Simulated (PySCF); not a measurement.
# Run report: Mn²⁺, atomic calculation

Mn²⁺, configuration 1s2 2s2 2p6 3s2 3p6 3d4 4p1, multiplicity 6. Computed at this level: unrestricted r2SCAN0, aug-cc-pwCVTZ, non-relativistic, point nucleus (PySCF).

Results in brief:

- outcome: converged
- total energy: −1149.6234 hartree
- kinetic energy: 1148.6087 hartree
- ⟨S²⟩: 8.751
- ⟨L²⟩: 8.01
- SCF iterations: 6
- hardware: 1 CPU thread, shared host
- CPU time: 5 min (integrals apart)

Remarks:

The driver held the occupations shell by shell, and empty d and s levels lie below the filled 4p. This is not the ground configuration of the species. ⟨L²⟩ departs from that of the intended term, so the determinant mixes terms. To bear in mind: unstable response matrix: no polarizability.

The input:
```python
from pyscf import gto, scf, dft, mp, cc
import basis_set_exchange as bse
mol = gto.M(atom="Mn 0 0 0", charge=2, spin=5, symmetry="D2h",
            basis=gto.basis.parse(bse.get_basis("aug-cc-pwCVTZ", elements=["Mn"], fmt="nwchem")))
mf = dft.UKS(mol, xc="HYB_MGGA_XC_R2SCAN0")
mf.irrep_nelec = {'Ag': (4, 3), 'B1g': (1, 0), 'B2g': (1, 0), 'B3g': (1, 0), 'B1u': (3, 2), 'B2u': (2, 2), 'B3u': (2, 2)}
mf.kernel()
```

The script is an equivalent of what the driver set up; the driver started from orbitals of its own, so the log can be shorter than this script's would be, and it computed the properties (radii, ⟨L²⟩, response) afterwards. It held the occupations shell by shell, which the script's counts by irreducible representation don't always enforce.

Output (extracts):
```
damping factor = 0
level_shift factor = 0
DIIS = <class 'pyscf.scf.diis.CDIIS'>
diis_start_cycle = 1
diis_space = 10
diis_damp = 0
SCF conv_tol = 1e-09
SCF conv_tol_grad = None
number electrons alpha = 14  beta = 9
XC functionals = HYB_MGGA_XC_R2SCAN0
    M. Bursch, H. Neugebauer, S. Ehlert, and S. Grimme.,  J. Chem. Phys. 156, 134105 (2022)
cycle= 1 E= -1149.62331623997  delta_E= -0.00723  |g|= 0.0201  |ddm|= 1.06
cycle= 2 E= -1149.62340466204  delta_E= -8.84e-05  |g|= 0.00347  |ddm|= 0.484
cycle= 3 E= -1149.62340756348  delta_E= -2.9e-06  |g|= 0.00182  |ddm|= 0.125
cycle= 4 E= -1149.62340805678  delta_E= -4.93e-07  |g|= 0.000341  |ddm|= 0.0229
cycle= 5 E= -1149.62340807951  delta_E= -2.27e-08  |g|= 1.7e-05  |ddm|= 0.00983
cycle= 6 E= -1149.62340807974  delta_E= -2.26e-10  |g|= 1.54e-06  |ddm|= 0.00154
converged SCF energy = -1149.62340807974  <S^2> = 8.7512105  2S+1 = 6.0004035
```

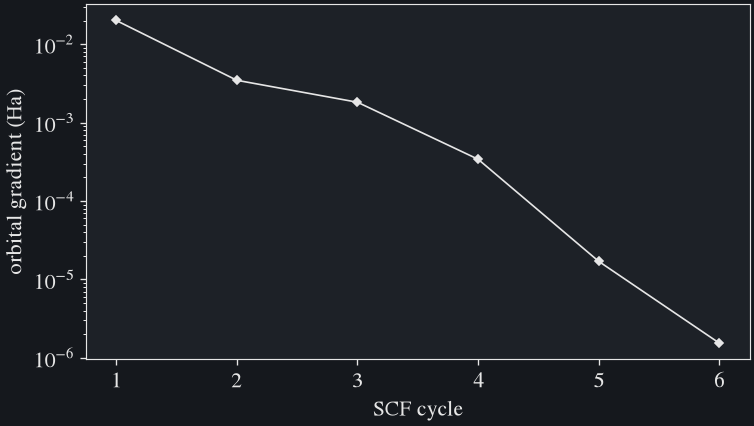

Convergence: orbital gradient against the SCF cycle. The residual falls at every step. It goes from 0.020 to 1.5×10⁻⁶ in 6 steps.

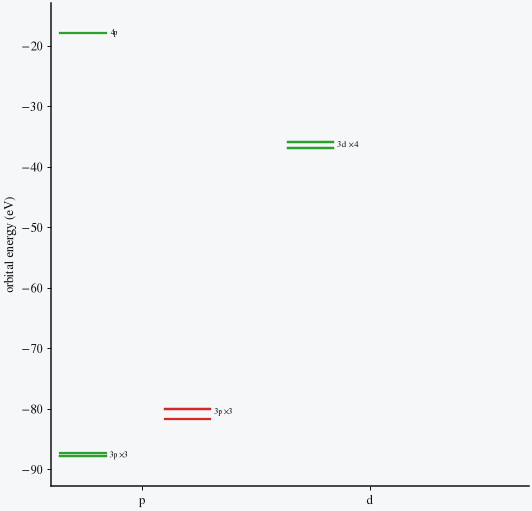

Orbital energies of the mean field, from the top down to −87.9 eV, by angular momentum, α spin at the left of each column and β at the right; ×n counts the orbitals under one label. Empty levels that the record names by l alone aren't drawn. The highest filled orbital is 4p α at −17.9 eV, the lowest empty one d α at −29.4 eV.

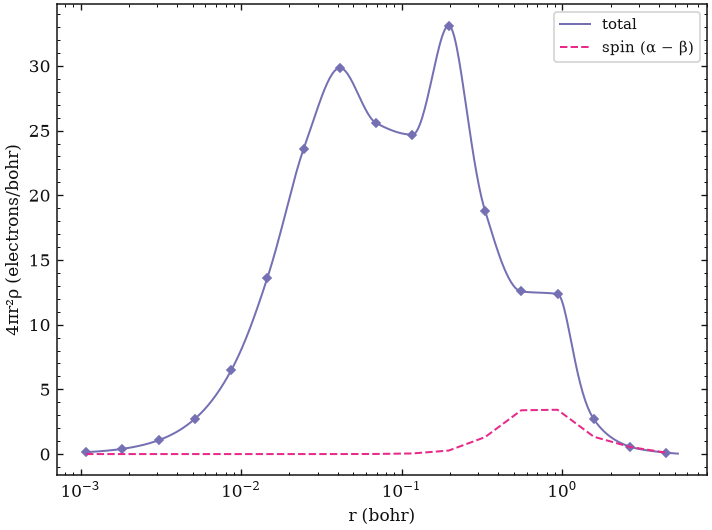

Spherically averaged radial density 4πr²ρ of the mean field and its spin part; markers are the stored points, which are sparse, and the line is a monotone interpolation between them. The largest stored value is 33.1 electrons/bohr at r = 0.20 bohr. Root-mean-square radii of the shells: 2p 0.275, 2s 0.306, 3s 0.915, 3p 0.969, 3d 1.16, 4p 3.07 bohr.
